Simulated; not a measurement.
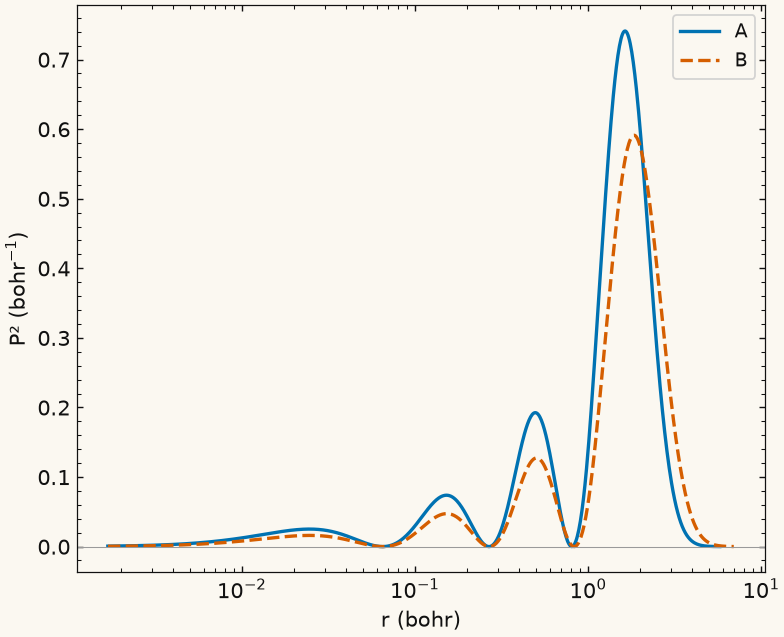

Two charge states of zinc were computed: Zn²⁺ in [Ar] 3d9 4s1; Zn⁴⁺ in [Ar] 3d7 4s1. The calculation used the in-house radial solver at this level: scalar-relativistic Kohn-Sham, SCAN, spin-unpolarised, spherical densities, finite nucleus.

The plot shows P² of the 4s orbital in both runs (large components where relativistic).

Assign A and B.

A is Zn⁴⁺ in [Ar] 3d7 4s1 (⟨r⟩ = 1.81 bohr, eigenvalue −52.6 eV); B is Zn²⁺ in [Ar] 3d9 4s1 (⟨r⟩ = 2.13 bohr, eigenvalue −25.3 eV). Fewer electrons screen less, so the orbital shrinks.

Of two timed runs behind this, the shorter took 0.1 s of wall time and the longer 1 s, on one thread (processor not recorded).
